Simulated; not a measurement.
**SiHClF2: single-point calculation**

The run: single-point calculation of SiHClF2. Method and program: PBE/def2-TZVP, RKS.

The geometry was optimised with wB97X-V/def2-SVP.

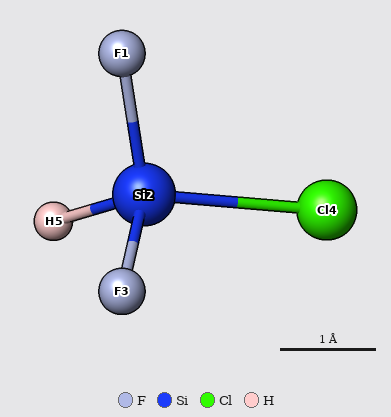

The input geometry (ball-and-stick view, seen at a tilt; atoms are numbered from 1 in the order of the input).

**The input**
```yaml
crystal:
  periodic: [false, false, false]
  atoms:
    - symbol: F
      position_ang: [-0.347260, -0.634283, 1.438669]
    - symbol: Si
      position_ang: [0.103056, -0.004242, 0.032499]
    - symbol: F
      position_ang: [-0.036093, 1.590413, 0.154010]
    - symbol: Cl
      position_ang: [-1.165911, -0.659403, -1.409436]
    - symbol: H
      position_ang: [1.496108, -0.366284, -0.257042]
basis:
  gaussian: {orbitals: def2-TZVP}
total_charge: 0
hamiltonian: {xc: pbe}
```

Machine: 1 thread of Arm Neoverse V1, 24 GiB of memory available, shared host.

Run as:
```bash
dft run run.yaml --threads 1 --pin off --max-ram 3480MiB --events-out events.jsonl --progress --plain --runs-dir runs
```

**The program's output**
```
Functional definition: PBE
  name "PBE"
  parameter kappa = 0.804
  parameter beta = 0.06672455060314922
  exchange = pbe_x(kappa = kappa, mu = beta*pi^2/3)
  correlation = pbe_c(beta = beta)
864 factors; their error is unknown
mean field evaluation 1: about -25841.0126 eV, gradient 4.8e1 eV
mean field evaluation 2: about -25830.5609 eV, gradient 9.9e1 eV
mean field evaluation 4: about -25844.1238 eV, gradient 2.0e0 eV
mean field evaluation 8: about -25844.1247 eV, gradient 2.3e-2 eV
mean field evaluation 16: about -25844.1247 eV, gradient 2.7e-5 eV
mean field -25844.12469977 eV, -949.7540649396 hartree, gradient 2.7e-5 eV, S^2 0.000000; 0 other end points of the search recorded, 0 dependent functions left out
reference -25844.12473172 eV, -949.7540661139 hartree; 25, 25 occupied and 117, 117 virtual orbitals, 864 factors
Total energy: -25844.12473172 eV, -949.7540661139 hartree
```

**Summary**

| quantity | value |
| --- | --- |
| outcome | converged |
| total energy | −949.754066 hartree |
| basis functions | 142 |
| SCF solution under orbital rotations | stable |
| wall time | 2.3 s |
| peak memory | 0.14 GiB |
